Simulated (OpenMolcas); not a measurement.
# TiH4O4 (SMILES O[Ti](O)(O)O), step by step

Wanted: the energy (HF/ANO-R0), then the energy (CASSCF(2,2)/ANO-R1), then the energy along one coordinate (CASPT2(2,2)/ANO-R1), then the energy along one coordinate (SC-NEVPT2(2,2)/ANO-R1), then an energy scan (MC-PDFT[tPBE](2,2)/ANO-R1) of TiH4O4. 

The results are computed with OpenMolcas 26.06.

**1. The system as given**

TiH4O4: 9 atoms, total charge 0, spin state singlet. As SMILES, `O[Ti](O)(O)O`. The shape is that of a PBE0-D4/def2-TZVP optimisation. This is one conformer, not always the lowest.

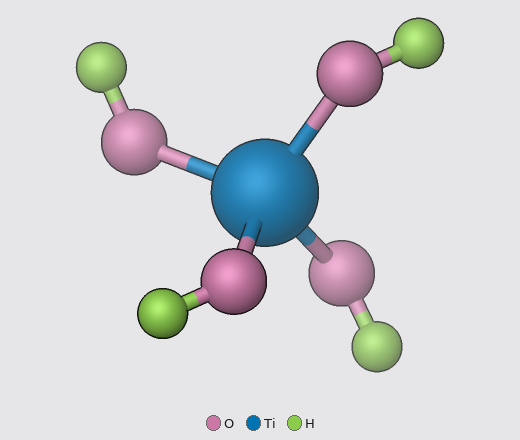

The structure, seen from a chosen angle (oxygen pink, titanium blue, hydrogen green).

**2. The energy at HF/ANO-R0 (sfX2C) (run 1)**

Contents of coord.xyz:

```xyz
9

O     -0.125250     1.268390    -1.272730
Ti     0.000070     0.000090    -0.000050
O      1.651710    -0.715310    -0.066120
O     -1.235630    -1.279200    -0.283830
O     -0.290490     0.726280     1.622320
H     -0.813470     1.413950    -1.922910
H      2.270980    -0.885970     0.644480
H     -1.123140    -2.176250    -0.600550
H     -0.334770     1.648010     1.879390
```

Contents of step1.inp:

```
* H4O4Ti Hartree-Fock
&gateway
coord = coord.xyz
basis = ANO-R0
group = NoSym
&seward
&scf
prorbitals = 0
&localisation
occupied
freeze
pipek-mezey
&localisation
fileorb = $Project.LocOrb
virtual
pipek-mezey
```

Run with:

```
export MOLCAS_MEM=1860
pymolcas step1.inp > step1.log
```

Standard output:

```text
--- Start Module: gateway ---
[...]
--- Stop Module: gateway /rc=_RC_ALL_IS_WELL_ ---
[...]
      Basis functions           39
[...]
       Convergence after  12 Iterations
[...]
::    Total SCF energy                              -1153.8578639831
[...]
      Total spin, S                                     0.0000000000
[...]
      Total electronic charge=   58.000000
      Total            charge=   -0.000000
[...]
      Dipole Moment (debye):
      Origin of the operator (angstrom)=    0.0001    0.0001   -0.0001
                   X= -1.0496E-03               Y=  4.6688E-04               Z=  1.2643E-03           Total=  1.7083E-03
      Quadrupole Moment (debye*angstrom):
[...]
--- Start Module: localisation ---
[...]
--- Stop Module: localisation /rc=_RC_ALL_IS_WELL_ ---
--- Start Module: localisation ---
[...]
--- Stop Module: localisation /rc=_RC_ALL_IS_WELL_ ---
[...]
```

It took 21 s on 1 thread of Intel Xeon at 2.50GHz (Skylake/Cascade Lake), shared host; peak memory 0.41 GiB.

**3. A single-point energy at CASSCF(2,2)/ANO-R1 (sfX2C, RICD fitting) (run 2)**

coord.xyz is that of step 2.

Contents of step2.input:

```
* H4O4Ti CASSCF

&GATEWAY
 Coord=coord.xyz
 Basis=ANO-R0
 Group=NoSym

&SEWARD

&RASSCF
 FileOrb=$CurrDir/step1.LocOrb
 Alter=2
 1 18 29
 1 30 39
 Spin=1
 Nactel=2 0 0
 Inactive=28
 Ras2=2
 OrbListing=Nothing
>>> COPY $Project.RunFile RUNFIL1
>>> COPY $Project.RasOrb INPORB

&GATEWAY
 Coord=coord.xyz
 Basis=ANO-R1
 Group=NoSym
 RICD

&SEWARD
>>> COPY $Project.RunFile RUNFIL2

&EXPBAS

&RASSCF
 FileOrb=$Project.ExpOrb
 Spin=1
 Nactel=2 0 0
 Inactive=28
 Ras2=2
 OrbListing=Nothing
 OrbAppear=Compact
```

Run with:

```
export MOLCAS_MEM=1860
pymolcas step2.input > step2.log
```

Standard output:

```text
--- Start Module: gateway ---
[...]
      Basis functions           39
[...]
      Number of active orbitals                  2
[...]
      Spin quantum number                      0.0
[...]
      Active orbitals                            2
[...]
      Number of CSFs                             3
[...]
      Number of root(s) required                 1
[...]
      Convergence after 15 iterations
[...]
      printout of CI-coefficients larger than  0.05 for root  1
      energy=   -1153.876202
      conf/sym  11     Coeff  Weight
             1  20   0.99300 0.98605
             3  02  -0.11812 0.01395
      Natural orbitals and occupation numbers for root  1
      sym 1:   1.972097   0.027903
      ************************************************************************************************************************
      *                                                    Final results                                                     *
[...]
::    RASSCF root number  1 Total energy:  -1153.87620185
[...]
      Basis functions          115
[...]
      Convergence after 18 iterations
[...]
      Natural orbitals and occupation numbers for root  1
      sym 1:   1.982571   0.017429
      ************************************************************************************************************************
      *                                                    Final results                                                     *
[...]
::    RASSCF root number  1 Total energy:  -1155.09595574
[...]
      Total electronic charge=   58.000000
      Total            charge=   -0.000000
[...]
      Dipole Moment (debye):
      Origin of the operator (angstrom)=    0.0001    0.0001   -0.0001
                   X=  5.3753E-02               Y= -3.1740E-02               Z=  7.1131E-02           Total=  9.4638E-02
      Quadrupole Moment (debye*angstrom):
[...]
```

It took 96 s on 1 thread of Intel Xeon at 2.50GHz (Skylake/Cascade Lake), shared host; peak memory 0.41 GiB.

**4. The energy along one coordinate at CASPT2(2,2)/ANO-R1 (sfX2C, RICD fitting, ipea shift 0.25 Eh, pt2 variant SS) (run 3)**

Contents of step3.input:

```
>>> COPY $CurrDir/step2.RasOrb $Project.RasOrb
>>> ForEach K in (1, 2, 3, 4, 5, 6, 7, 8, 9)

&GATEWAY
 COORD = $CurrDir/point$K.xyz
 BASIS = ANO-R1
 GROUP = NoSym
 RICD

&SEWARD

&RASSCF
 FILEORB = $Project.RasOrb
 SPIN = 1
 NACTEL = 2 0 0
 INACTIVE = 28
 RAS2 = 2
 ORBLISTING = Nothing
 ORBAPPEAR = Compact

&CASPT2
 IMAGINARY = 0.2
 FROZEN = 9
>>> EndDo
```

Run with:

```
export MOLCAS_MEM=1860
pymolcas step3.input > step3.log
```

Standard output:

```text
[...]
      Basis functions          115
[...]
      Number of active orbitals                  2
[...]
      Spin quantum number                      0.0
[...]
      Active orbitals                            2
[...]
      Number of CSFs                             3
[...]
      Number of root(s) required                 1
[...]
      Convergence after 13 iterations
[...]
      printout of CI-coefficients larger than  0.05 for root  1
      energy=   -1155.083758
      conf/sym  11     Coeff  Weight
             1  20   0.99701 0.99403
             3  02  -0.07725 0.00597
      Natural orbitals and occupation numbers for root  1
      sym 1:   1.988065   0.011935
      ************************************************************************************************************************
      *                                                    Final results                                                     *
[...]
::    RASSCF root number  1 Total energy:  -1155.08375806
[...]
::    CASPT2 Root  1     Total energy:  -1156.25391897
[...]
      Convergence after 13 iterations
[...]
      Natural orbitals and occupation numbers for root  1
      sym 1:   1.982564   0.017436
      ************************************************************************************************************************
      *                                                    Final results                                                     *
[...]
      Convergence after 15 iterations
[...]
      Convergence after 18 iterations
[...]
      Convergence after 19 iterations
[...]
::    RASSCF root number  1 Total energy:  -1154.92456901
[...]
::    CASPT2 Root  1     Total energy:  -1156.07360475
[...]
      Convergence after 19 iterations
[...]
::    RASSCF root number  1 Total energy:  -1154.92096272
[...]
      Reference weight:           0.75771
[...]
::    CASPT2 Root  1     Total energy:  -1156.06692795
[...]
```

Wall time 12 min (1 thread of Intel Xeon at 2.50GHz (Skylake/Cascade Lake), shared host); peak memory 0.13 GiB.

The scan, from its lowest point:

```
H6–O1 (Å)  energy (kJ/mol)
    0.862             34.2
    0.958              0.0
    1.054             18.3
    1.197             89.5
    1.389            207.4
    1.628            338.2
    1.916            445.5
    2.299            507.6
    2.874            525.1
```

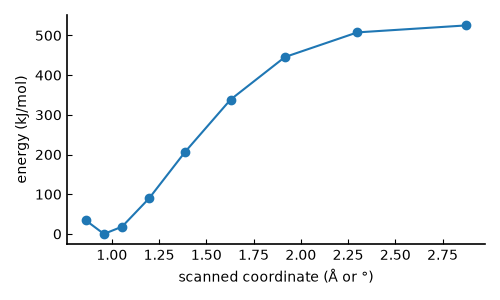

Energy along the scan.

**5. The energy along one coordinate at SC-NEVPT2(2,2)/ANO-R1 (sfX2C, RICD fitting, pt2 variant SC-NEVPT2) (run 4)**

Contents of step4.input:

```
* H4O4Ti NEVPT2
>>> EXPORT MOLCAS_PRINT=2
>>> COPY $CurrDir/step2.RasOrb $Project.RasOrb
>>> ForEach K in (1, 2, 3, 4, 5, 6, 7, 8, 9)

&GATEWAY
  Coord
  $CurrDir/point$K.xyz
  Basis
  ANO-R1
  Group
  NoSym
  RICD

&SEWARD

&RASSCF
  FileOrb
  $Project.RasOrb
  Spin
  1
  Nactel
  2 0 0
  Inactive
  28
  Ras2
  2
  OrbListing
  Nothing
  OrbAppear
  Compact

&CASPT2
  SC-NEVPT2
  Frozen
  9
>>> EndDo
```

Run with:

```
export MOLCAS_MEM=1860
pymolcas step4.input > step4.log
```

Standard output:

```text
--- Start Module: gateway ---
[...]
      Basis functions          115
[...]
      Number of active orbitals                  2
[...]
      Spin quantum number                      0.0
[...]
      Active orbitals                            2
[...]
      Number of CSFs                             3
[...]
      Number of root(s) required                 1
[...]
      Convergence after 13 iterations
[...]
      printout of CI-coefficients larger than  0.05 for root  1
      energy=   -1155.083758
      conf/sym  11     Coeff  Weight
             1  20   0.99701 0.99403
             3  02  -0.07725 0.00597
      Natural orbitals and occupation numbers for root  1
      sym 1:   1.988065   0.011935
      ************************************************************************************************************************
      *                                                    Final results                                                     *
[...]
::    RASSCF root number  1 Total energy:  -1155.08375806
[...]
::    SC-NEVPT2 Root  1     Total energy:  -1156.25231466
[...]
      Convergence after 13 iterations
[...]
      Natural orbitals and occupation numbers for root  1
      sym 1:   1.982564   0.017436
      ************************************************************************************************************************
      *                                                    Final results                                                     *
[...]
      Convergence after 15 iterations
[...]
      Convergence after 18 iterations
[...]
      Convergence after 19 iterations
[...]
::    RASSCF root number  1 Total energy:  -1154.92456901
[...]
::    SC-NEVPT2 Root  1     Total energy:  -1156.06884901
[...]
      Convergence after 19 iterations
[...]
::    RASSCF root number  1 Total energy:  -1154.92096272
[...]
::    SC-NEVPT2 Root  1     Total energy:  -1156.06242186
[...]
```

It took 9.8 min on 1 thread of Intel Xeon at 2.50GHz (Skylake/Cascade Lake), shared host; peak memory 0.13 GiB.

The scan, from its lowest point:

```csv
H6–O1 (Å),energy (kJ/mol)
0.862,37.1
0.958,0.0
1.054,15.6
1.197,84.4
1.389,203.0
1.628,340.1
1.916,454.6
2.299,518.8
2.874,535.7
```

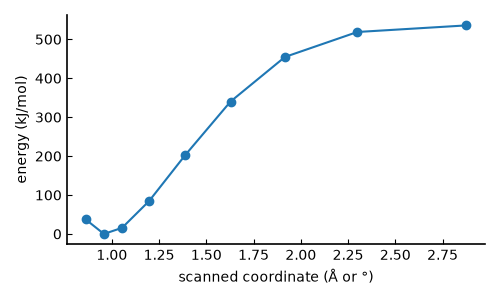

Energy along the scan.

**6. An energy scan at MC-PDFT[tPBE](2,2)/ANO-R1 (sfX2C, RICD fitting) (run 5)**

Contents of step5.inp:

```
>>> COPY $CurrDir/step2.RasOrb $Project.RasOrb
>>> ForEach K in (1, 2, 3, 4, 5, 6, 7, 8, 9)
&GATEWAY
COORD=$CurrDir/point$K.xyz
BASIS=ANO-R1
GROUP=NoSym
RICD
&SEWARD
&RASSCF
FILEORB=$Project.RasOrb
SPIN=1
NACTEL=2 0 0
INACTIVE=28
RAS2=2
ORBLISTING=Nothing
ORBAPPEAR=Compact
&MCPDFT
KSDFT=T:PBE
>>> EndDo
```

Run with:

```
export MOLCAS_MEM=1860
pymolcas step5.inp > step5.log
```

Standard output:

```text
--- Start Module: gateway ---
[...]
      Basis functions          115
[...]
      Number of active orbitals                  2
[...]
      Spin quantum number                      0.0
[...]
      Active orbitals                            2
[...]
      Number of CSFs                             3
[...]
      Number of root(s) required                 1
[...]
      Convergence after 13 iterations
[...]
      printout of CI-coefficients larger than  0.05 for root  1
      energy=   -1155.083758
      conf/sym  11     Coeff  Weight
             1  20   0.99701 0.99403
             3  02  -0.07725 0.00597
      Natural orbitals and occupation numbers for root  1
      sym 1:   1.988065   0.011935
      ************************************************************************************************************************
      *                                                    Final results                                                     *
[...]
::    RASSCF root number  1 Total energy:  -1155.08375806
[...]
::    MCPDFT root number  1 Total energy:  -1157.08069798
[...]
      Convergence after 13 iterations
[...]
      Natural orbitals and occupation numbers for root  1
      sym 1:   1.982564   0.017436
      ************************************************************************************************************************
      *                                                    Final results                                                     *
[...]
      Convergence after 15 iterations
[...]
      Convergence after 18 iterations
[...]
      Convergence after 19 iterations
[...]
::    RASSCF root number  1 Total energy:  -1154.92456901
[...]
::    MCPDFT root number  1 Total energy:  -1156.89601882
[...]
      Convergence after 19 iterations
[...]
::    RASSCF root number  1 Total energy:  -1154.92096272
[...]
::    MCPDFT root number  1 Total energy:  -1156.88853545
[...]
```

Wall time 9.4 min (1 thread of Intel Xeon at 2.50GHz (Skylake/Cascade Lake), shared host); peak memory 0.11 GiB.

The scan, from its lowest point:

```csv
H6–O1 (Å),energy (kJ/mol)
0.862,36.2
0.958,0.0
1.054,15.6
1.197,82.8
1.389,197.5
1.628,330.9
1.916,448.7
2.299,521.0
2.874,540.7
```

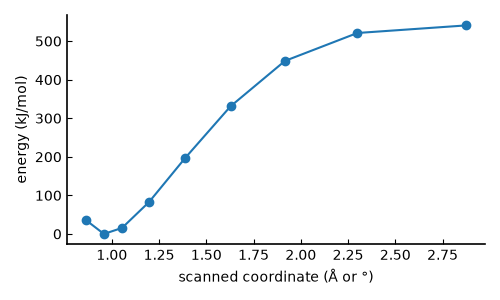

Energy along the scan.

**7. Results**

| quantity | value |
| --- | --- |
| run 1, HF/ANO-R0: total energy | -1153.85786 Eh |
| run 1, HF/ANO-R0: dipole moment | 0.00 D |
| run 1, HF/ANO-R0: HOMO energy | -10.27 eV |
| run 1, HF/ANO-R0: LUMO energy | 4.64 eV |
| run 1, HF/ANO-R0: HOMO–LUMO gap | 14.91 eV |
| run 2, CASSCF(2,2)/ANO-R1: total energy | -1155.09596 Eh |
| run 2, CASSCF(2,2)/ANO-R1: dipole moment (CASSCF density) | 0.09 D |
| run 3, CASPT2(2,2)/ANO-R1: lowest energy of the scan | -1156.26694 Eh |
| run 4, SC-NEVPT2(2,2)/ANO-R1: lowest energy of the scan | -1156.26644 Eh |
| run 5, MC-PDFT[tPBE](2,2)/ANO-R1: lowest energy of the scan | -1157.09447 Eh |

**Reading.** Mulliken charges (run 1, HF/ANO-R0) run from -0.61 on O1 to +1.46 on Ti2; they depend strongly on the basis.
